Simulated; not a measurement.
# Geometry relaxation of TiNH3Cl3F (part 2 of 2)

TiNH3Cl3F; RKS B3LYP-D4/def2-SVP. The input holds or restrains some coordinates. It belongs to a series of runs on one base structure; here: pulled along the bonds that form and break, towards end A.

Geometry of the input (Å):
```
Ti 0.0000  0.0000  0.0000
Cl 0.0000  0.0000  2.7200
N  1.9426  0.0000  -0.6860
H  2.4408  -0.9180  -0.8667
H  2.4438  0.9180  -0.8582
Cl -1.1163  1.9339  -0.7892
Cl -1.1163  -1.9339  -0.7892
F  -2.0213  0.0000  0.6716
H  -1.4923  0.0000  1.8444
```

```
  distance Ti 0 - F 7 = 3.0235 Å
  distance H 8 - Cl 1 = 2.5640 Å
  distance Ti 0 - Cl 1 = 2.3358 Å
  distance H 8 - F 7 = 0.9272 Å
1380 factors; integrals over basis functions are off by at most 1.0e-3 eV
mean field -64929.05445220 eV, -2386.0987406244 hartree, gradient 1.4e-5 eV, S^2 0.000000; 1 other end points of the search recorded, 0 dependent functions left out
the calculation of the forces begins
reference -64929.05482352 eV, -2386.0987542702 hartree; 46, 46 occupied and 82, 82 virtual orbitals, 1380 factors
Total energy: -64929.54171792 eV, -2386.1166473094 hartree
Atom 0 at     0.165459    -0.002716    -0.037658 Å, force    -0.078354    -0.000529     1.086049 eV/Å
Atom 1 at     0.331194     0.004823     2.292272 Å, force    -0.239260    -0.001989    -1.058665 eV/Å
Atom 2 at     1.880739    -0.001606    -0.665049 Å, force    -0.078303    -0.011582     0.020177 eV/Å
Atom 3 at     2.402835    -0.846062    -0.894010 Å, force     0.035281    -0.015928     0.005987 eV/Å
Atom 4 at     2.414396     0.844427    -0.857520 Å, force     0.041917     0.028100     0.001367 eV/Å
Atom 5 at    -0.640353     1.872674    -0.808217 Å, force    -0.021042     0.029605    -0.011014 eV/Å
Atom 6 at    -0.632697    -1.878071    -0.814766 Å, force    -0.020101    -0.027412    -0.009618 eV/Å
Atom 7 at    -2.633911    -0.011058     1.104598 Å, force     0.102540    -0.001070    -0.253047 eV/Å
Atom 8 at    -2.206662     0.017590     1.927049 Å, force     0.257322     0.000805     0.218763 eV/Å
Dipole moment:     0.640840     0.005927    -0.166867 e Å
```

## Trajectory as extended XYZ (Å, eV, eV/Å), 8 frames, from step=1 to step=8
```
9
Properties=species:S:1:pos:R:3:forces:R:3 step=1 energy=-64926.77178
Ti    0.0000    0.0000    0.0000   -0.6416  -0.0016  -1.3083
Cl    0.0000    0.0000    2.7200   -0.8678   0.0003  -2.0591
N     1.9426    0.0000   -0.6860   -2.6146  -0.0004   1.0301
H     2.4408   -0.9180   -0.8667   -0.3107   1.6953   0.0916
H     2.4438    0.9180   -0.8582   -0.3165  -1.6952   0.0742
Cl   -1.1163    1.9339   -0.7892    1.8886  -0.9912   0.0617
Cl   -1.1163   -1.9339   -0.7892    1.8896   0.9928   0.0611
F    -2.0213    0.0000    0.6716    1.3728  -0.0001   3.8465
H    -1.4923    0.0000    1.8444   -0.3998   0.0000  -1.7979
9
Properties=species:S:1:pos:R:3:forces:R:3 step=2 energy=-64927.47230
Ti    0.1342    0.0000    0.0319   -1.7334  -0.0014  -0.7177
Cl    0.1408    0.0000    2.6800   -0.2274   0.0004  -2.3249
N     1.9323    0.0000   -0.6800   -1.6396  -0.0010   0.8401
H     2.4377   -0.9027   -0.8660   -0.2751   1.2977   0.0552
H     2.4407    0.9027   -0.8577   -0.2790  -1.2969   0.0420
Cl   -1.0895    1.9160   -0.7851    1.9546  -1.3783   0.4251
Cl   -1.0895   -1.9160   -0.7851    1.9555   1.3798   0.4247
F    -2.1746    0.0000    0.7773    2.0151  -0.0003   3.9716
H    -1.6511    0.0000    1.7315   -1.7706   0.0001  -2.7162
9
Properties=species:S:1:pos:R:3:forces:R:3 step=3 energy=-64927.90301
Ti    0.2587    0.0000    0.0636   -3.7406  -0.0016   0.0704
Cl    0.2764    0.0000    2.6086   -0.0053   0.0005  -2.3737
N     1.9252    0.0000   -0.6718    0.1653  -0.0011   0.1986
H     2.4344   -0.8884   -0.8659   -0.1632   0.9050  -0.0013
H     2.4373    0.8884   -0.8577   -0.1652  -0.9039  -0.0103
Cl   -1.0582    1.8904   -0.7741    2.0006  -1.5154   0.6358
Cl   -1.0581   -1.8903   -0.7741    2.0015   1.5167   0.6356
F    -2.3077    0.0000    0.8700   -0.5757  -0.0003  -0.6037
H    -1.8270    0.0000    1.6481    0.4827   0.0001   1.4487
9
Properties=species:S:1:pos:R:3:forces:R:3 step=4 energy=-64928.63908
Ti    0.2790   -0.0001    0.0720   -3.3719  -0.0011   0.1130
Cl    0.3970    0.0000    2.4774   -0.1802   0.0005  -1.8560
N     1.9291   -0.0001   -0.6573    0.3832  -0.0005  -0.0233
H     2.4360   -0.8722   -0.8685   -0.0101   0.4793  -0.0357
H     2.4389    0.8722   -0.8605   -0.0109  -0.4788  -0.0404
Cl   -0.9716    1.8335   -0.7473    1.6134  -1.2673   0.6347
Cl   -0.9716   -1.8334   -0.7473    1.6140   1.2680   0.6343
F    -2.4939    0.0000    0.9270   -1.1390  -0.0004  -1.3569
H    -1.9619    0.0000    1.6513    1.1015   0.0002   1.9304
9
Properties=species:S:1:pos:R:3:forces:R:3 step=5 energy=-64929.41859
Ti    0.2080   -0.0001   -0.0183   -0.0402   0.0002   1.5513
Cl    0.4217    0.0002    2.3093   -0.3768   0.0003  -1.0926
N     1.9186   -0.0002   -0.6431    0.0469   0.0003  -0.2523
H     2.4285   -0.8560   -0.8737    0.0697   0.1885   0.0040
H     2.4311    0.8560   -0.8657    0.0688  -0.1890   0.0017
Cl   -0.7918    1.7724   -0.7134    0.0210   0.5579  -0.2297
Cl   -0.7917   -1.7723   -0.7136    0.0208  -0.5582  -0.2309
F    -2.6392   -0.0001    1.0099   -0.3145  -0.0004  -0.5312
H    -2.1041    0.0001    1.7552    0.5042   0.0003   0.7797
9
Properties=species:S:1:pos:R:3:forces:R:3 step=6 energy=-64929.51397
Ti    0.2001   -0.0055   -0.0136   -0.3695  -0.0108   1.2861
Cl    0.3433    0.0007    2.3189   -0.1930   0.0004  -1.0662
N     1.8893   -0.0017   -0.6806    0.2999  -0.0065  -0.0356
H     2.4166   -0.8500   -0.8947    0.0157   0.1126  -0.0092
H     2.4156    0.8515   -0.8759    0.0238  -0.1078  -0.0118
Cl   -0.6786    1.8226   -0.7680   -0.0514   0.3076  -0.1037
Cl   -0.6811   -1.8254   -0.7851   -0.0319  -0.3006  -0.1031
F    -2.6265   -0.0300    1.0656   -0.0409  -0.0120  -0.4051
H    -2.1978    0.0378    1.8800    0.3474   0.0171   0.4486
9
Properties=species:S:1:pos:R:3:forces:R:3 step=7 energy=-64929.52919
Ti    0.1724   -0.0101   -0.0134   -0.0758  -0.0224   1.0214
Cl    0.3200    0.0010    2.3208   -0.2502   0.0062  -1.0961
N     1.8949   -0.0036   -0.6305    0.0225  -0.0605  -0.1885
H     2.3953   -0.8460   -0.9307   -0.0773   0.1770   0.1193
H     2.3981    0.8486   -0.8893   -0.0325  -0.1170   0.0930
Cl   -0.6308    1.8691   -0.7938    0.0086  -0.0481   0.0319
Cl   -0.6273   -1.8768   -0.8262    0.0342   0.0584   0.0393
F    -2.6347   -0.0592    1.0939    0.3493   0.0836   0.1923
H    -2.2069    0.0770    1.9158    0.0212  -0.0772  -0.2126
9
Properties=species:S:1:pos:R:3:forces:R:3 step=8 energy=-64929.54135
Ti    0.1655   -0.0027   -0.0377   -0.0784  -0.0005   1.0860
Cl    0.3312    0.0048    2.2923   -0.2393  -0.0020  -1.0587
N     1.8807   -0.0016   -0.6650   -0.0783  -0.0116   0.0202
H     2.4028   -0.8461   -0.8940    0.0353  -0.0159   0.0060
H     2.4144    0.8444   -0.8575    0.0419   0.0281   0.0014
Cl   -0.6404    1.8727   -0.8082   -0.0210   0.0296  -0.0110
Cl   -0.6327   -1.8781   -0.8148   -0.0201  -0.0274  -0.0096
F    -2.6339   -0.0111    1.1046    0.1025  -0.0011  -0.2530
H    -2.2067    0.0176    1.9270    0.2573   0.0008   0.2188
```

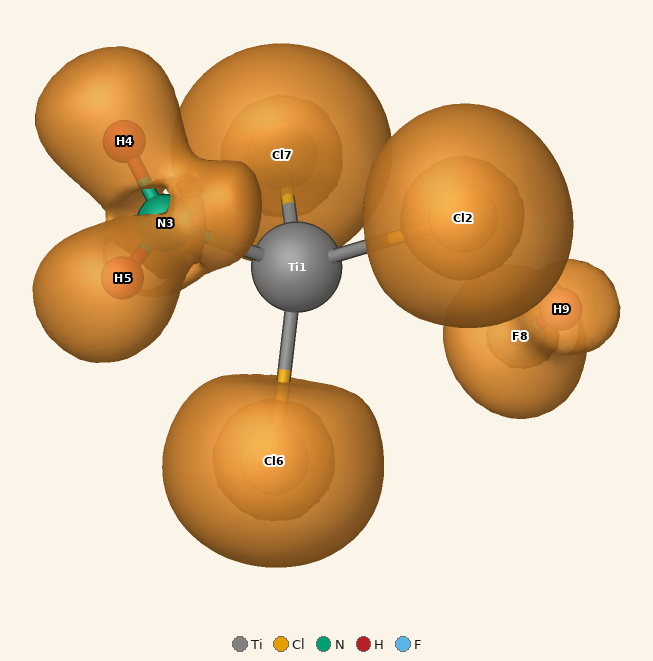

**Figure 1.** Isosurface of the ELF at 0.75 (orange), seen at a tilt. Only the valence region is drawn (cores and ρ < 0.01 e/Å³ removed). Profiles from the grid: Ti1···F8 (3.02 Å): the ELF is only about 0 between them. Ti–N (1.83 Å): the ELF peaks at about 0.85 in the valence shell of N, 0.6 Å from its nucleus, and is about 0.35 at the midpoint.

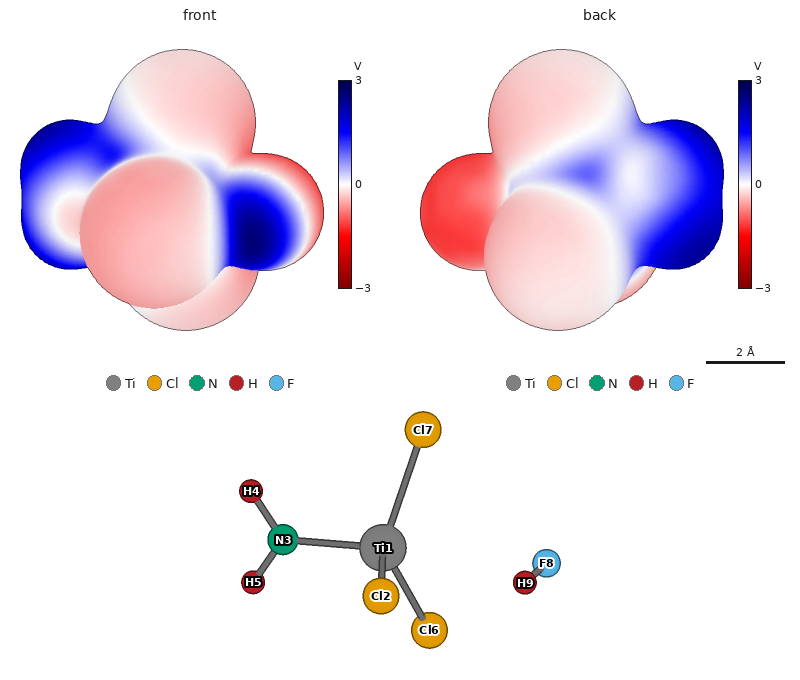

**Figure 2.** The electrostatic potential painted on the density surface at 0.002 e/bohr³, seen at a tilt and from behind; the colour scale runs from red (negative) to blue (positive). The bare structure is drawn below in the same view. A positive charge is drawn to the negative regions and a negative charge to the positive ones.

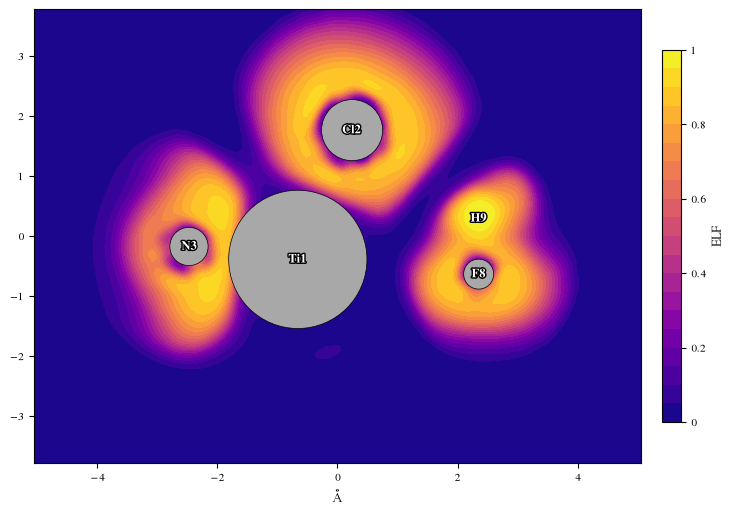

**Figure 3.** Electron localisation function on the plane of atoms Cl2, Ti1 and N3. Grey discs, where drawn, cover atomic cores. The section cuts through Ti, Cl, N, F and H sites. Ti1···F8 (3.02 Å): the ELF is only about 0 between them. Ti–N (1.83 Å): the ELF peaks at about 0.85 in the valence shell of N, 0.6 Å from its nucleus, and is about 0.35 at the midpoint. Ti–Cl (2.34 Å): the ELF peaks at about 0.90 in the valence shell of Cl, 0.8 Å from its nucleus, and is about 0.35 at the midpoint.

The B3LYP-D4/def2-SVP relaxation behind this (9 atoms in its input) needed 31 s of wall time on 4 threads of Arm Neoverse V1, with a peak memory of 0.38 GiB. Launch command: `dft run input.yaml --threads 4 --pin off --max-ram 5120MiB --backend cpu --events-out ev --progress --plain --runs-dir out`. The host was shared, so the time is rough. The program was a development build.
